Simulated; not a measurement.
# Work function of W(100) under Ca

PBE in the unnamed code; the work function is that of the covered face.

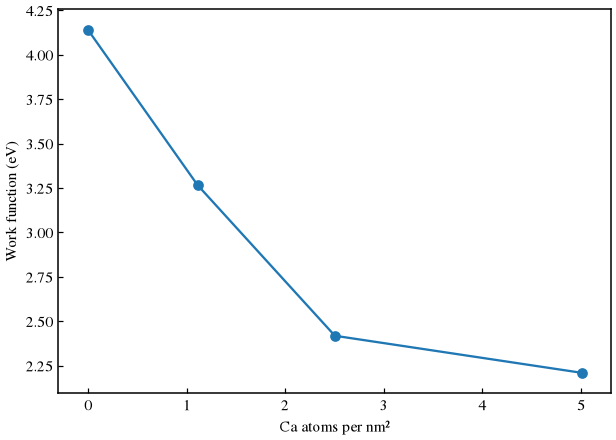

The clean face has 4.14 eV. With Ca the work function falls to 2.21 eV at 5.0 per nm², the densest layer that was run. The change per atom is largest for the thinnest layers; as the atoms come closer their dipoles weaken each other. Ca was placed in hollows in every run. Whether layers this dense form on the real surface, or with other sites, isn't tested.

| Ca per nm² | work function (eV) |
| --- | --- |
| 0.00 | 4.14 |
| 1.11 | 3.27 |
| 2.50 | 2.42 |
| 5.01 | 2.21 |

Values given without a source come from calculations.

Measured cost of this study's runs, whether or not they are used above (unnamed code, PBE, cutoff 420 eV), all on 4 threads of Arm Neoverse V1, shared host:

| run | formula | atoms | k-mesh | wall time |
| --- | --- | --- | --- | --- |
| relaxation of atoms | W | 5 | 12×12×1 | 30 s |
| relaxation of atoms | CaW45 | 46 | 4×4×1 | 59 min |
| relaxation of atoms and DOS | CaW20 | 21 | 6×6×1 | 9.4 min |
| relaxation of atoms and DOS | CaW10 | 22 | 6×6×1 | 6.3 min |
